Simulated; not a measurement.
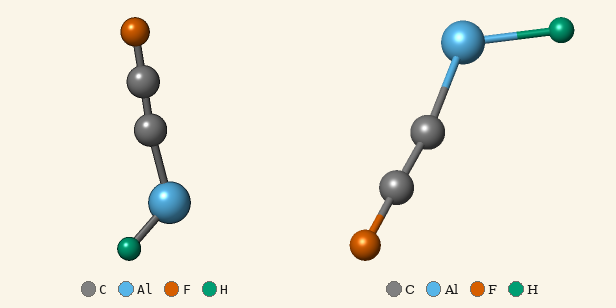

Two views of one molecule.

Charge 0, doublet. The computed structure is the end point of a PBE-D4/def2-SVP optimisation. No frequency run is at hand to confirm it as a minimum.

> Count the atoms of each element.

C₂HAlF, 5 atoms: 2 carbon, 1 hydrogen, 1 aluminium and 1 fluorine.

> How many bonds of each kind are drawn?

1 C–C, 1 C–Al, 1 C–F, 1 Al–H. Sticks follow a distance rule.

Time and hardware: the run behind this (5 atoms in its input) took 16 s on 2 threads of Arm Neoverse V1. The host was shared, and the program was a development build.
